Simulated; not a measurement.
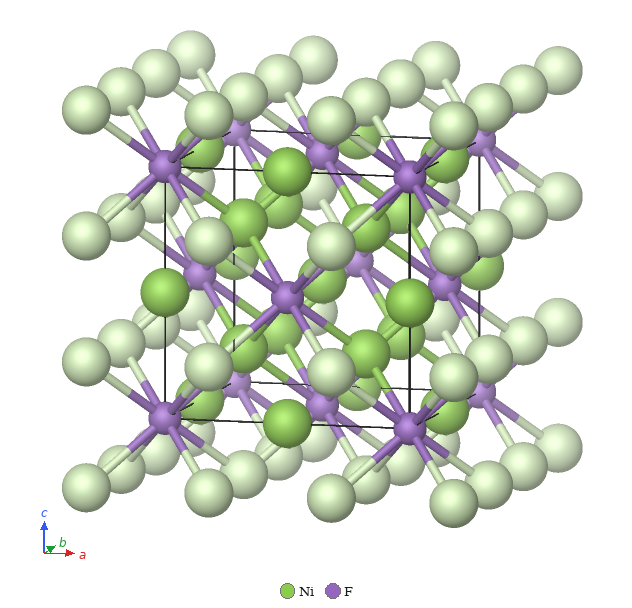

Ball-and-stick drawing of the structure, looking slightly off an axis. The conventional unit cell is outlined; an atom on or near a face, edge or corner is repeated at each equivalent position. The bonded neighbours beyond the faces are included, in fainter colours.

The composition is Ni₃F.

To which structure type does it belong?

D0₃ (BiF₃ or Fe₃Al type).

State the coordination numbers.

Going by the bonds shown, the numbers of neighbours are Ni 0 to 4 (mean 2.7) and F 8. Some metal-metal contacts may not be counted.

Its origin is a textbook structure type filled with these elements (whether it is the usual form wasn't checked). The geometry is the end of a relaxation with the program, DFT PBE, scalar-relativistic, plane waves, PAW.

Cost: the PBE cell relaxation behind this (4 atoms in its input) took 1.7 min on one thread of Arm Neoverse V1, with a peak memory of 0.54 GiB. The host was shared, and the program was a development build.
